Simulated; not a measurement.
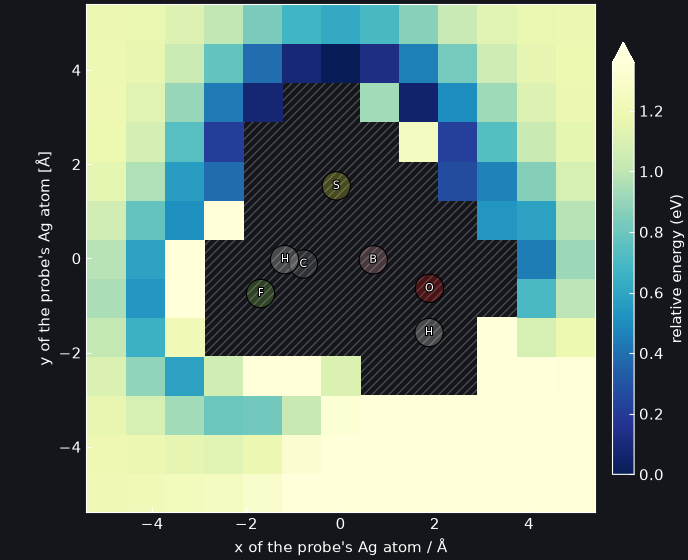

Energy landscape of CH₂BFOS (SMILES OB1SC1F) with the probe Ag+. The probe is moved over the molecule's main plane. The first coordinate is: x of the probe's Ag atom; the second: y of the probe's Ag atom. Nothing is relaxed (molecule and probe rigid). Grid: 13 × 13 points. At 43 points there is no value (left out of the scan, as a rule where atoms come close). Points are written as (first, second). Energies: eV, counted from the lowest grid point. Energies and slopes of some neighbouring points disagree (a jump in structure or state, or too coarse a mesh). Computed with RKS PBE-D4/def2-SVP.

The picture shows one coloured cell a grid point, labelled circles for the molecule's atoms, projected on the plane, one colour for all values above the top of the scale, hatched blanks where no value was computed. 

Summarise what can be read from the map.

The lowest grid point is at (0.00 Å, 4.15 Å) [nearest 1 S at 2.62 Å]. The highest grid point, (3.32 Å, −1.66 Å) [nearest 1 H at 1.45 Å], lies 4.12 eV above the lowest.

The input of one point:

```yaml
crystal:
  periodic: [false, false, false]
  atoms:
    - { symbol: O, position_ang: [1.885629, -0.637087, 0.109871] }
    - { symbol: B, position_ang: [0.694236, -0.031751, -0.080251] }
    - { symbol: S, position_ang: [-0.092216, 1.537246, 0.156] }
    - { symbol: C, position_ang: [-0.78857, -0.121231, -0.496933] }
    - { symbol: F, position_ang: [-1.69908, -0.747178, 0.311312] }
    - { symbol: H, position_ang: [1.877027, -1.575749, -0.152798] }
    - { symbol: H, position_ang: [-1.190327, -0.027802, -1.524019] }
    - { symbol: Ag, position_ang: [0.0, 4.15, 0.0] }
total_charge: 1
basis:
  gaussian: { orbitals: def2-SVP }
hamiltonian:
  xc: pbe
  dispersion: d4
output:
  forces: true
```

Each point was launched as `dft run input.yaml --threads 1 --pin off --max-ram 2560MiB --backend cpu --events-out ev --progress --plain --runs-dir out`. The whole map (126 points run) took 33 min on 1 thread of Arm Neoverse N1, on a shared host.
